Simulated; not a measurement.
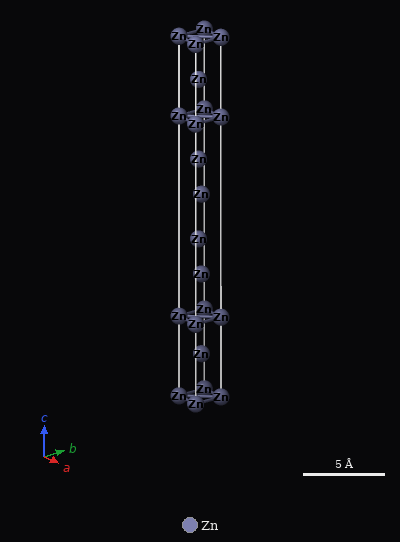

The structure as given in the input (ball-and-stick view of the cell of the calculation, seen slightly off an axis).

Zn: single-point calculation

System: Zn (R-3m, 9 atoms in the cell).
Method: DFT, PBE, plane waves, PAW.

The structure was built on a prototype by a generator; it need not be a known phase. The run did not end well.

Input file:
```yaml
crystal:
  lattice:
    - [2.6351483866, 0.0, 0.0]
    - [-1.3175741933, 2.2821054455, 0.0]
    - [0.0, 0.0, 22.9723857839]
  atoms:
    - { symbol: Zn, position: [0.0, 0.0, 0.0] }
    - { symbol: Zn, position: [0.3333333333, 0.6666666667, 0.1115505127] }
    - { symbol: Zn, position: [0.0, 0.0, 0.2217828207] }
    - { symbol: Zn, position: [0.3333333333, 0.6666666667, 0.3333333333] }
    - { symbol: Zn, position: [0.6666666667, 0.3333333333, 0.444883846] }
    - { symbol: Zn, position: [0.3333333333, 0.6666666667, 0.555116154] }
    - { symbol: Zn, position: [0.6666666667, 0.3333333333, 0.6666666667] }
    - { symbol: Zn, position: [0.0, 0.0, 0.7782171793] }
    - { symbol: Zn, position: [0.6666666667, 0.3333333333, 0.8884494873] }
basis:
  ecutwfc: 420
kpoints:
  mp_grid: { grid: [18, 18, 3] }
hamiltonian:
  xc: pbe
scf:
  occupations: { method: fermi_dirac, width: 5.0 }
  max_iter: 60
output:
  forces: true
  eigenvalues: true
  stress: true
```

Hardware: 1 thread of AMD EPYC (Zen 5), 16 GiB of memory available, shared host.

Run as:
```bash
dft run input.yaml --threads 1 --pin off --max-ram 2560MiB --backend cpu --events-out ev --progress --plain --runs-dir out
```

Log:
```
band count auto-derived: 325 (N_el = 108.0; filled up to band 54; 65 by the electrons, moments and atoms)
Engine: dft, x86_64-unknown-linux-gnu
Pseudopotentials: kind: paw
Pseudopotential: Zn, paw, valence charge 12, recommended cutoff 420 eV (normal), Zn.paw
Functional definition: PBE
  parameter kappa = 0.804
  parameter beta = 0.06672455060314922
  exchange = pbe_x(kappa = kappa, mu = beta*pi^2/3)
  correlation = pbe_c(beta = beta)
Crystal: 9 atoms, lattice volume = 138.149 Å³
Basis set: ecut = 420 eV, 2771 PW (Γ), exchange–correlation on 36×36×320 points (8 copies of the dense FFT grid, shifted against one another)
Bands: 325, of which v1, the nominal top of the filled ones, is band 54 counted from 1 (53 counted from 0)
Symmetry: 36 space group operations
Space group: R-3m (ITA 166), of the structure as read, at distance tolerance 5.2e-5 Å
k-points: 101 of 972
Non-local potential: Zn, projectors of the file, l = 0: 2, l = 1: 2, l = 2: 3, l = 3: 1
PAW form: soft (Blöchl's): semilocal exchange-correlation on the pseudo side does not see the compensation charge
PAW one-centre angular grid: Zn, 590 points (default); XC on 64 Gauss nodes
Initial density: superposition of atomic densities (neutral atoms: chi_scale 0, normalization atom), corrected by the library's trained network
Initial wavefunctions: pseudopotential atomic-orbital guess
Functional: x = pbe(κ = 0.804, μ = 0.2195149727645171), c = pbe(β = 0.06672455060314922)
SCF iter   1: F=—  HF=-30058.976149 eV  |F-HF|=—  |Δ(HF+E_count)|=         —  Δρ=3.37e-1  dr2=8.95e1  ethr=1.77e-3  ⟨swp⟩=4.5  Hψ=136988  notcnv=0
preconditioner: auto → Kerker (q_TF=auto, 2.619 Å⁻¹)  [metal: Δε(μ)=0.009 eV  Ē_g=54.096 eV  σ=5.000 eV  W_gap=0.00  n_scr=18 (ndim 8)  ℏωp=32.8 eV  f_vac=0.000  D(μ)=4.91/eV (n_scr^D=18)]
SCF iter   2: F=—  HF=-30045.316166 eV  |F-HF|=—  |Δ(HF+E_count)|=    1.37e1  Δρ=1.59e-1  dr2=2.23e1  ethr=1.77e-3  ⟨swp⟩=2.0  Hψ=42653  notcnv=0
SCF iter   3: F=—  HF=-30040.217367 eV  |F-HF|=—  |Δ(HF+E_count)|=    5.10e0  Δρ=4.08e-2  dr2=2.06e0  ethr=1.77e-3  ⟨swp⟩=1.0  Hψ=34295  notcnv=0
SCF iter   4: F=—  HF=-30039.704049 eV  |F-HF|=—  |Δ(HF+E_count)|=   5.13e-1  Δρ=7.76e-3  dr2=9.29e-2  ethr=1.77e-3  ⟨swp⟩=1.0  Hψ=34304  notcnv=0
SCF iter   5: F=—  HF=-30039.735734 eV  |F-HF|=—  |Δ(HF+E_count)|=   3.17e-2  Δρ=1.76e-3  dr2=4.96e-3  ethr=8.60e-5  ⟨swp⟩=1.1  Hψ=35058  notcnv=0
SCF iter   6: F=—  HF=-30039.735656 eV  |F-HF|=—  |Δ(HF+E_count)|=   7.80e-5  Δρ=3.88e-4  dr2=1.49e-4  ethr=4.59e-6  ⟨swp⟩=1.4  Hψ=36809  notcnv=0
SCF iter   7: F=—  HF=-30039.735664 eV  |F-HF|=—  |Δ(HF+E_count)|=   7.38e-6  Δρ=7.66e-5  dr2=7.44e-6  ethr=1.38e-7  ⟨swp⟩=2.3  Hψ=41211  notcnv=0
```

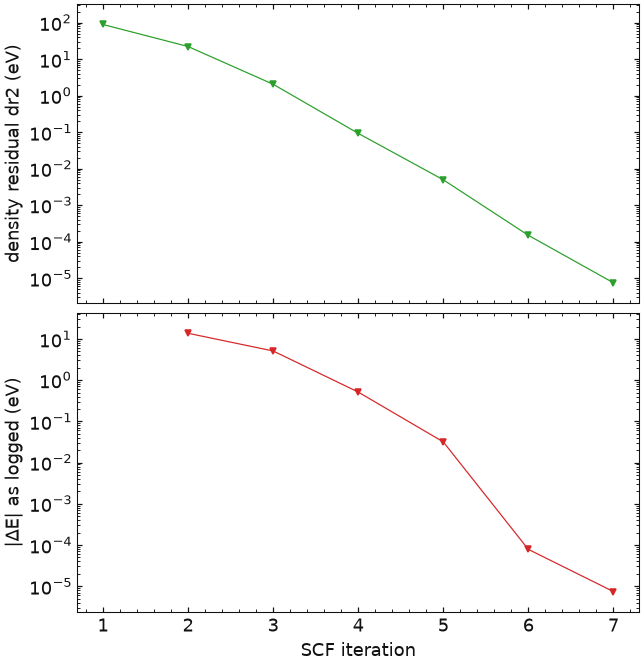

Convergence of the self-consistent field: density residual dr2 and size of the energy change against the SCF iteration. The run ended after 7 iterations.

Outcome:

- outcome: stopped at the time limit
- space group (tolerance 0.01 Å): R-3m (166)
- wall time: 91 s
- peak memory: 2.3 GiB

What went wrong:

The input was spoiled on purpose: a smearing of electronvolts (`scf.occupations`). So wide a smearing fills empty bands and washes out gaps and moments. The run was cut off by its time limit, so the output is incomplete.
